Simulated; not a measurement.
# BrFH5NSi2: the cost of one run

The runs use an electronic-structure code, Gaussian basis; functionals in def2-TZVPP, the program's frozen cores in correlated methods.

Plan: PBE-D4, r2SCAN-D4, PBE0-D4, B3LYP-D4, ωB97X-V, ωB97M-V, B2PLYP; CCSD(T)/def2-TZVPP; MP2/def2-QZVPP; extrapolation to the limit.

## 1. Structure used throughout

An earlier PBE0-D4 in a triple-zeta def2 set relaxation fixed the geometry.

SMILES `F[SiH](Br)N[SiH3]`, 10 atoms, charge 0, spin multiplicity 1.

Atoms are counted from 1 here; the program's logs count them from 0.

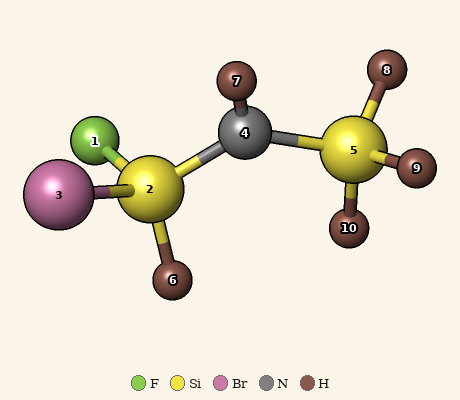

The structure; fluorine green, silicon yellow, bromine pink, nitrogen grey, hydrogen brown; atoms are numbered from 1 in the order of the file.

## 2. PBE-D4 (GGA)

in.yaml reads:

```yaml
crystal:
  periodic: [false, false, false]
  atoms:
    - {symbol: F, position_ang: [-1.304708, 0.213194, 2.200399]}
    - {symbol: Si, position_ang: [0.106510, 0.106610, 1.472444]}
    - {symbol: Br, position_ang: [1.447779, 1.471400, 2.574120]}
    - {symbol: N, position_ang: [0.040131, 0.573356, -0.155173]}
    - {symbol: Si, position_ang: [-0.170082, -0.445248, -1.546254]}
    - {symbol: H, position_ang: [0.557308, -1.288316, 1.593689]}
    - {symbol: H, position_ang: [0.092719, 1.568252, -0.329765]}
    - {symbol: H, position_ang: [-1.437224, -0.136872, -2.258182]}
    - {symbol: H, position_ang: [0.953542, -0.272635, -2.502600]}
    - {symbol: H, position_ang: [-0.202874, -1.841041, -1.045579]}
basis:
  gaussian: {orbitals: def2-TZVPP}
hamiltonian: {xc: pbe, dispersion: d4}
output: {forces: true, orbitals: {seedname: orbitals}}
```

On the command line:

```sh
$ dft run in.yaml --threads 4 --pin off --events-out ev --progress --plain --max-ram 10444MiB
```

Q: Estimate wall time and peak memory on 4 threads of Arm Neoverse V1, shared host.

About 3.1 s, with a peak of 0.4 GiB.
